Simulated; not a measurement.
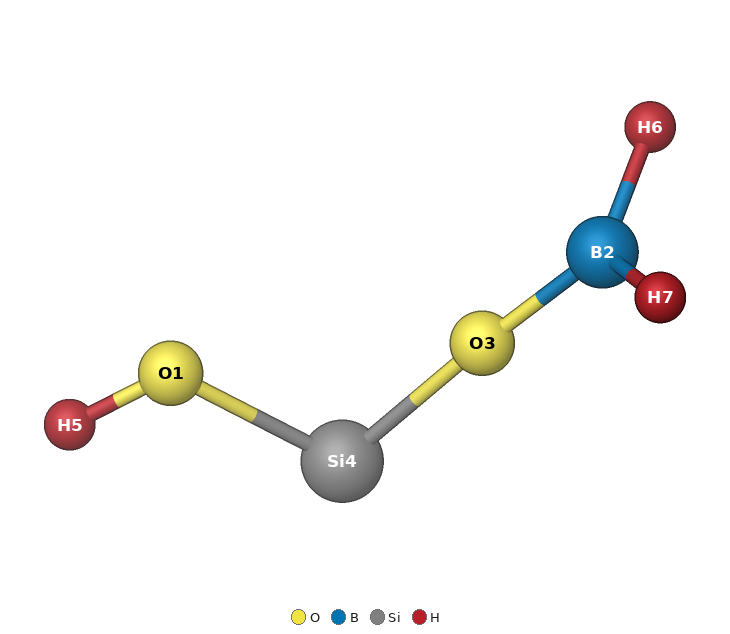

Computed geometry: PBE-D4/def2-SVP optimisation. No frequency run is at hand to confirm it as a minimum.

**Describe the coordination of atom 2.**

B2 has 3 neighbours (O3 at 1.35, H6 at 1.22, H7 at 1.22 Å); the arrangement is trigonal planar.

**What is the geometry at O1?**

O1 has 2 neighbours (Si4 at 1.69, H5 at 0.98 Å); the arrangement is bent.

**How are the neighbours of atom 4 arranged?**

Si4 has 2 neighbours (O1 at 1.69, O3 at 1.68 Å); the arrangement is bent.

**Describe the coordination of atom 3.**

O3 has 2 neighbours (B2 at 1.35, Si4 at 1.68 Å); the arrangement is linear.

The run behind this (7 atoms in its input) needed 8.5 s of wall time on 2 threads of AMD EPYC 9R45. The host was shared with other jobs. The program was a development build.
